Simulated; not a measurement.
# S on the Pd(111) surface

S atoms on one face of a Pd(111) slab of four planes, one for every nine atoms of the outermost plane. The atoms were relaxed with PBE. Deeper planes are drawn paler.

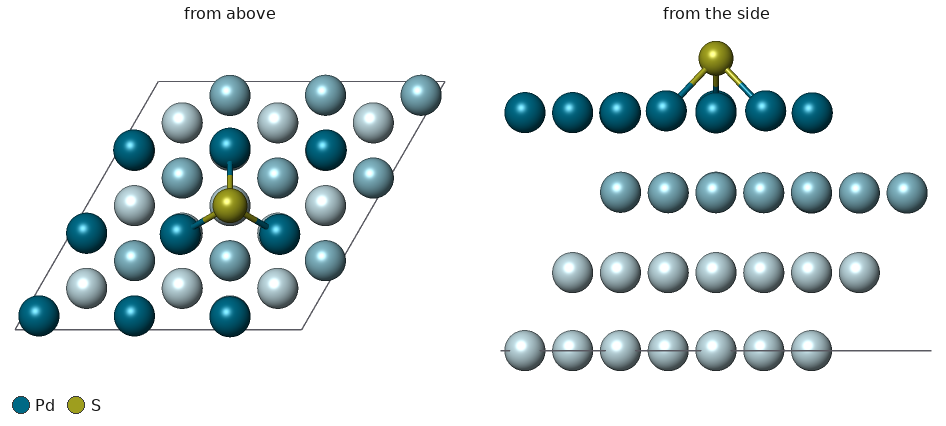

Each S sits in a hollow between three atoms, 1.55 Å above the outermost plane of Pd, with S–Pd distances of 2.24 Å. No atom of the second plane lies below it, which makes it the fcc hollow. Whether another site would be lower in energy isn't told by this run.

Run time: 12 min on 4 threads of Arm Neoverse V1, shared host (relaxation of atoms, PBE, Pd36S, 37 atoms, k-mesh 4×4×1, cutoff 420 eV).
